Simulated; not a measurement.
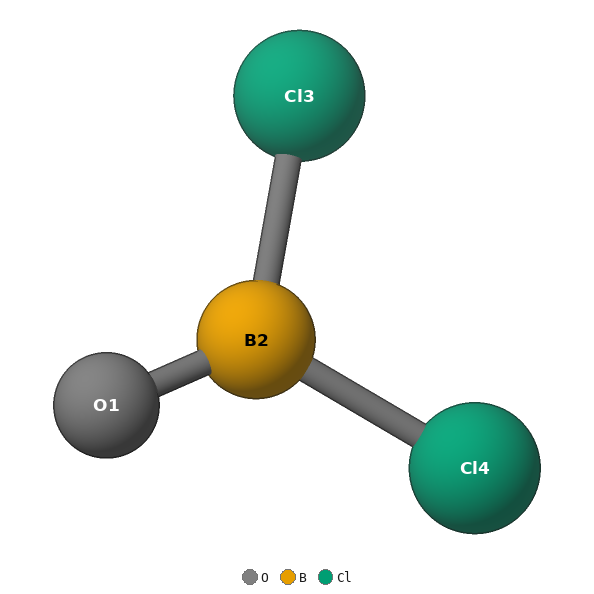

Charge −1, singlet. Computed geometry: PBE0-D4/def2-TZVPD optimisation. No frequency run is at hand to confirm it as a minimum.

Which atoms are bonded, and how long are the bonds?

| bond | length (Å) |
| --- | --- |
| O1–B2 | 1.249 |
| B2–Cl3 | 1.869 |
| B2–Cl4 | 1.869 |

The PBE0-D4/def2-TZVPD run behind this (4 atoms in its input) needed 17 s (wall time) on 2 threads of Arm Neoverse V2. The host was shared, so the time is rough. The program was a development build.
